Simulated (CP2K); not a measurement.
# CHClFGeN (SMILES N#[C][GeH]([F])[Cl]): PM6

Aim: the energy change on altering one bond length of CHClFGeN at PM6, from 2 runs. 

The calculation is run with CP2K 2026.2.

11 further runs of the same task are left out: 7 that didn't finish, 4 set aside as unsound or not needed. Runs told in other sessions of the task aren't counted.

## 1. The molecule

CHClFGeN: 6 atoms, total charge 0, spin state singlet. SMILES: `N#[C][GeH]([F])[Cl]`. The coordinates come from a PBE0-D4/def2-TZVP relaxation.

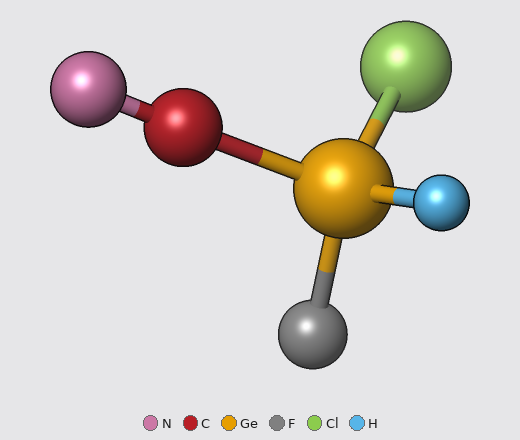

Viewed from a chosen angle; nitrogen pink, carbon red, germanium amber, fluorine grey, chlorine green, hydrogen blue.

## 2. The energy at PM6

molecule.pdb reads:

```
HETATM    1 N    MOL A   1      -1.037  -2.307   0.031  1.00  0.00           N
HETATM    2 C    MOL A   1      -0.544  -1.267   0.040  1.00  0.00           C
HETATM    3 Ge   MOL A   1       0.237   0.478   0.108  1.00  0.00          GE
HETATM    4 F    MOL A   1       1.896   0.254  -0.277  1.00  0.00           F
HETATM    5 Cl   MOL A   1      -0.628   1.648  -1.424  1.00  0.00          CL
HETATM    6 H    MOL A   1       0.117   1.130   1.476  1.00  0.00           H
END
```

molecule.inp reads:

```
&GLOBAL
   PROJECT_NAME molecule
   RUN_TYPE ENERGY
   PRINT_LEVEL MEDIUM
&END GLOBAL

&FORCE_EVAL
   METHOD Quickstep
   &DFT
      # Quickstep
      &QS
         METHOD PM6
         EPS_DEFAULT 1.0E-10
         &SE
            &COULOMB
               CUTOFF [angstrom] 50
               RC_RANGE [angstrom] 0
            &END COULOMB
            &EXCHANGE
               CUTOFF [angstrom] 50
               RC_RANGE [angstrom] 0
            &END EXCHANGE
         &END SE
      &END QS
      &POISSON
         PERIODIC NONE
         POISSON_SOLVER ANALYTIC
      &END POISSON
      # SCF settings
      &SCF
         SCF_GUESS ATOMIC
         EPS_SCF 1.0E-06
         MAX_SCF 40
         &OT
            MINIMIZER DIIS
            PRECONDITIONER FULL_SINGLE_INVERSE
         &END OT
         &OUTER_SCF
            EPS_SCF 1.0E-06
            MAX_SCF 10
         &END OUTER_SCF
      &END SCF
      # extra output
      &PRINT
         &MOMENTS
            PERIODIC F
            REFERENCE COM
            MAX_MOMENT 1
         &END MOMENTS
         &MO_CUBES
            NLUMO 5
            NHOMO -1
            WRITE_CUBE F
         &END MO_CUBES
         &HIRSHFELD OFF
         &END HIRSHFELD
      &END PRINT
   &END DFT
   # structure
   &SUBSYS
      # vacuum box
      &CELL
         ABC 12.9 14 12.9
         PERIODIC NONE
      &END CELL
      &TOPOLOGY
         COORD_FILE_NAME molecule.pdb
         COORD_FILE_FORMAT PDB
         CONN_FILE_FORMAT OFF
         &CENTER_COORDINATES
         &END CENTER_COORDINATES
      &END TOPOLOGY
   &END SUBSYS
&END FORCE_EVAL
```

The run is started by

```bash
OMP_NUM_THREADS=1 cp2k.psmp -i molecule.inp -o molecule.out
```

What it wrote:

```text
CP2K| version string:                                       CP2K version 2026.2
[...]
 GLOBAL| Method name                                                        CP2K
[...]
 GLOBAL| Run type                                                         ENERGY
[...]
                             - Atoms:                                          6
[...]
                             - Spherical basis functions:                     26
[...]
 Number of electrons:                                                         28
[...]
     1 OT DIIS     0.80E-01    0.0     0.30131855       -36.8711544732 -3.69E+01
[...]
    11 OT DIIS     0.80E-01    0.0     0.00000039       -41.2517297084 -8.91E-11
  *** SCF run converged in    11 steps ***
  Core-core repulsion energy [eV]:                           1539.74980797358489
  Core Hamiltonian energy [eV]:                             -1839.08033175096648
  Two-electron integral energy [eV]:                        -1646.37225613118585
  Electronic energy [eV]:                                   -2662.26645981655975
  Total energy [eV]:                                        -1122.51665184297462
  Atomic reference energy [eV]:                              1119.66689262563227
  Heat of formation [kcal/mol]:                               -65.71701394766983
[...]
 SE_DIPOLE| Moment [Debye]          0.46624013      -2.35766250      -2.55396383
 SE_DIPOLE| Derivative [a.u.]       0.00000000       0.00000000       0.00000000
 *** WARNING in qs_scf_post_se.F:140 :: Printing of MO cube files not ***
 *** implemented for Semi-Empirical method.                           ***
 ENERGY| Total FORCE_EVAL ( QS ) energy [hartree]            -41.251729708429224
[...]
```

Wall time 0.64 s (1 thread of Arm Neoverse V1, shared host).

## 3. The distorted shape, same level

molecule.pdb reads:

```
HETATM    1 N    MOL A   1      -2.364  -2.128   0.338  1.00  0.00           N
HETATM    2 C    MOL A   1      -1.871  -1.088   0.348  1.00  0.00           C
HETATM    3 Ge   MOL A   1      -1.090   0.657   0.415  1.00  0.00          GE
HETATM    4 F    MOL A   1       1.896   0.254  -0.277  1.00  0.00           F
HETATM    5 Cl   MOL A   1      -1.955   1.827  -1.116  1.00  0.00          CL
HETATM    6 H    MOL A   1      -1.210   1.310   1.783  1.00  0.00           H
END
```

calc.inp reads:

```
&GLOBAL
  PROJECT_NAME calc
  RUN_TYPE ENERGY
  PRINT_LEVEL MEDIUM
&END GLOBAL

&FORCE_EVAL
  METHOD QS
  &DFT
    # Quickstep
    &QS
      METHOD PM6
      EPS_DEFAULT 1.0E-10
      &SE
        &COULOMB
          CUTOFF [angstrom] 50
          RC_RANGE [angstrom] 0
        &END COULOMB
        &EXCHANGE
          CUTOFF [angstrom] 50
          RC_RANGE [angstrom] 0
        &END EXCHANGE
      &END SE
    &END QS
    &POISSON
      PERIODIC NONE
      POISSON_SOLVER ANALYTIC
    &END POISSON
    # SCF settings
    &SCF
      SCF_GUESS ATOMIC
      EPS_SCF 1.0E-06
      MAX_SCF 40
      &OT
        MINIMIZER DIIS
        PRECONDITIONER FULL_SINGLE_INVERSE
      &END OT
      &OUTER_SCF
        EPS_SCF 1.0E-06
        MAX_SCF 10
      &END OUTER_SCF
    &END SCF
    # extra output
    &PRINT
      &MOMENTS
        PERIODIC F
        REFERENCE COM
        MAX_MOMENT 1
      &END MOMENTS
      &MO_CUBES
        NLUMO 5
        NHOMO -1
        WRITE_CUBE F
      &END MO_CUBES
      &HIRSHFELD OFF
      &END HIRSHFELD
    &END PRINT
  &END DFT
  # structure
  &SUBSYS
    # vacuum box
    &CELL
      ABC 14.3 14 12.9
      PERIODIC NONE
    &END CELL
    &TOPOLOGY
      COORD_FILE_NAME molecule.pdb
      COORD_FILE_FORMAT PDB
      CONN_FILE_FORMAT OFF
      &CENTER_COORDINATES
      &END CENTER_COORDINATES
    &END TOPOLOGY
  &END SUBSYS
&END FORCE_EVAL
```

The run is started by

```bash
OMP_NUM_THREADS=1 cp2k.psmp -i calc.inp -o calc.out
```

What it wrote:

```text
CP2K| version string:                                       CP2K version 2026.2
[...]
 GLOBAL| Method name                                                        CP2K
[...]
 GLOBAL| Run type                                                         ENERGY
[...]
                             - Atoms:                                          6
[...]
                             - Spherical basis functions:                     26
[...]
 Number of electrons:                                                         28
[...]
     1 OT DIIS     0.80E-01    0.0     0.31128799       -36.8864830123 -3.69E+01
[...]
    19 OT DIIS     0.80E-01    0.0     0.00000094       -41.0773921206 -1.32E-10
  *** SCF run converged in    19 steps ***
  Core-core repulsion energy [eV]:                           1358.14165734936705
  Core Hamiltonian energy [eV]:                             -1844.98054220988047
  Two-electron integral energy [eV]:                        -1261.86759992111092
  Electronic energy [eV]:                                   -2475.91434217043616
  Total energy [eV]:                                        -1117.77268482106911
  Atomic reference energy [eV]:                              1119.66689262563227
  Heat of formation [kcal/mol]:                                43.68147314155978
[...]
 SE_DIPOLE| Moment [Debye]          6.80086729      -3.05377010      -3.41549004
 SE_DIPOLE| Derivative [a.u.]       0.00000000       0.00000000       0.00000000
 *** WARNING in qs_scf_post_se.F:140 :: Printing of MO cube files not ***
 *** implemented for Semi-Empirical method.                           ***
 ENERGY| Total FORCE_EVAL ( QS ) energy [hartree]            -41.077392120641946
[...]
```

Wall time 0.73 s (1 thread of Arm Neoverse V1, shared host).

## 4. Summary of results

Level: PM6.

| quantity | value |
| --- | --- |
| first shape: total energy | -41.25173 Eh |
| first shape: dipole moment | 3.51 D |
| first shape: heat of formation | -65.7 kcal/mol |
| distorted shape: total energy | -41.07739 Eh |
| distorted shape: dipole moment | 8.20 D |
| distorted shape: heat of formation | 43.7 kcal/mol |
| energy change with the Ge3–F4 bond stretched from 1.718 to 3.092 Å | 4.744 eV |

What this shows: One bond (distorted shape) is far stretched, which a spin-restricted single reference describes badly. With the Ge3–F4 bond stretched from 1.718 to 3.092 Å the energy rises by 4.74 eV (458 kJ/mol). The first shape isn't relaxed at this level, so the change isn't measured from a minimum. A restricted reference can't describe the breaking bond well at this length.
